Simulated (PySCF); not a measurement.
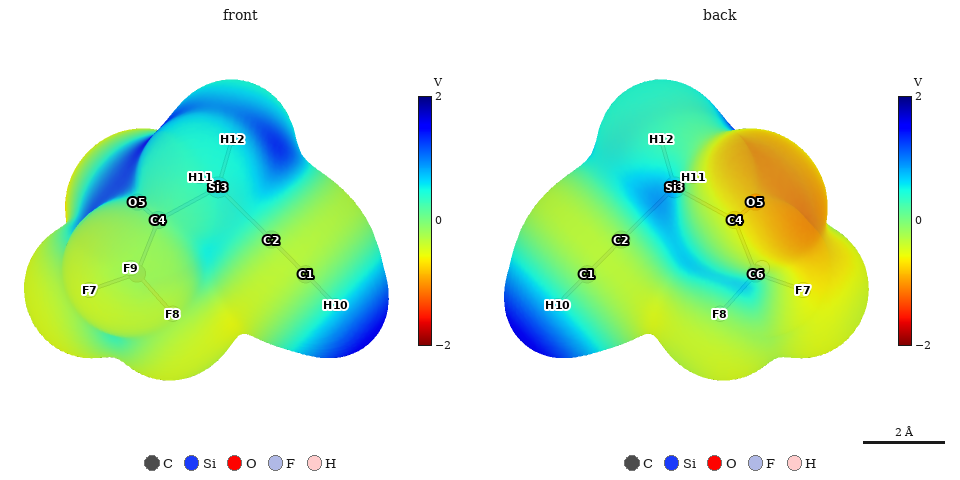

*C₄H₃F₃OSi. The electrostatic potential painted on the density surface at 0.001 e/bohr³, seen from the front and from behind; the colour scale runs from red (negative) to blue (positive).*

Geometry: GFN2-xTB.

Theory: PySCF, PBE0/pcSseg-1, SCF density, gas phase, non-relativistic.

```xyz
12

C     2.5233   -0.1969   -1.0779
C     1.7937    0.0721   -0.1594
Si    0.6483    0.4708    1.2287
C    -1.0126    0.9117    0.3472
O    -1.5867    1.9611    0.4336
C    -1.6103   -0.2167   -0.5259
F    -2.8669   -0.0030   -0.9142
F    -0.8725   -0.4023   -1.6325
F    -1.5937   -1.3824    0.1469
H     3.1597   -0.4314   -1.8826
H     0.3880   -0.7009    2.0634
H     1.0309    1.6818    1.9466
```

> Which sites attract a positive test charge, and which a negative one?

A positive charge is drawn to the negative regions and a negative charge to the positive ones. The most negative region (about −1.1 V, or −25 kcal/mol for a unit charge) lies over O5, the most positive (about +1.6 V, or +37 kcal/mol for a unit charge) over H10. O5 is a likely acceptor of a hydrogen bond.

Time and hardware: the PBE0/pcSseg-1 NMR shielding run behind this (12 atoms in its input) needed 95 s of wall time on one thread of Intel Xeon at 2.5 GHz, with a peak memory of 0.78 GiB. The host was shared, so the time is rough.
